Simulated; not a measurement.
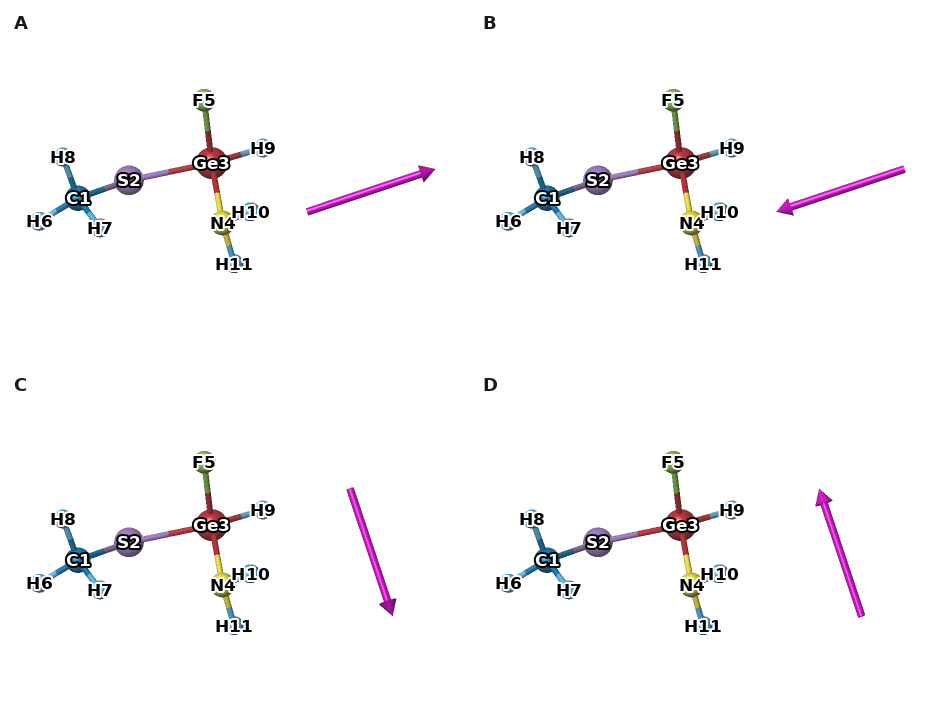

The same molecule four times, each with an arrow. The geometry was computed by an optimisation with PBE0-D4/def2-TZVP. No frequency run is at hand to confirm it as a minimum. Level of theory: RKS ωB97M-V/def2-TZVPP.

### Which arrow points along the dipole moment, from the negative to the positive end?

C. The dipole moment is 2.42 D; it points from the side of F5 to the side of H11 (the outermost atoms at the two ends).

The wB97M-V/def2-TZVPP single point behind this (11 atoms in its input) took 22 s (wall time) on 2 threads of AMD EPYC 7R13. The host was shared, so the time is rough. The program was a development build.
